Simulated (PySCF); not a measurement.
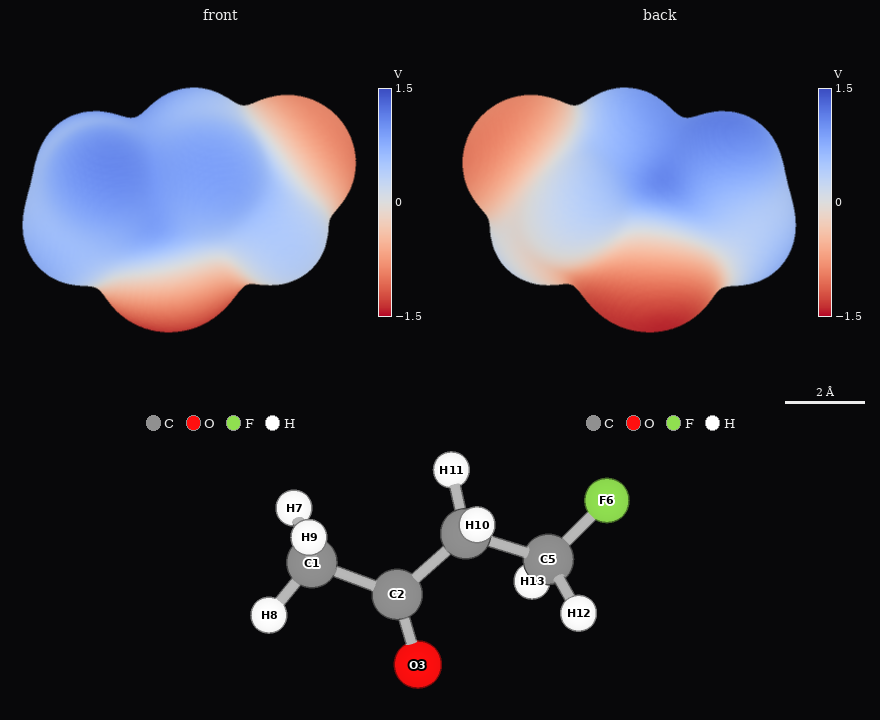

C4H7FO (SMILES CC(=O)CCF). The molecular electrostatic potential painted on the density surface at 0.001 e/bohr³, seen from the front and from behind; the colour scale runs from red (negative) to blue (positive). The bare structure is drawn below in the same view.

Geometry: GFN2-xTB, normal-mode sample at 300 K.

Theory: B3LYP/def2-SVPD, SCF density, gas phase in PySCF.

Input file:

```
{"job": {"kind": "uv", "xc": "B3LYP", "basis": "def2-SVPD", "nstates": 5, "ntriplets": 2}, "charge": 0, "multiplicity": 1}
C      1.946492    -0.454346    -0.153382
C      0.625082     0.111548    -0.558402
O      0.329660     0.655292    -1.606409
C     -0.401063     0.153626     0.547839
C     -1.809001     0.403507     0.026976
F     -2.811245     0.132834     0.876413
H      1.860942    -1.618222     0.089441
H      2.669496    -0.231479    -0.947378
H      2.342331     0.130469     0.817958
H     -0.210112     0.933245     1.307013
H     -0.422346    -0.790277     1.142843
H     -1.964183     1.510380    -0.276624
H     -1.904580    -0.289639    -0.913855
```

Launched as:

```sh
OMP_NUM_THREADS=1 python probes_run.py task.json out
```

Describe the electrostatic potential map.

The most negative region (about −1.4 V, or −32 kcal/mol for a unit charge) lies over O3, the most positive (about +1.1 V, or +25 kcal/mol for a unit charge) over C2, H7 and H9. O3 is a likely acceptor of a hydrogen bond.

Cost: the TDDFT B3LYP/def2-SVPD run behind this (13 atoms in its input) took 19 s of wall time on one thread of Arm Neoverse V2, with a peak memory of 0.74 GiB. The host was shared with other jobs.
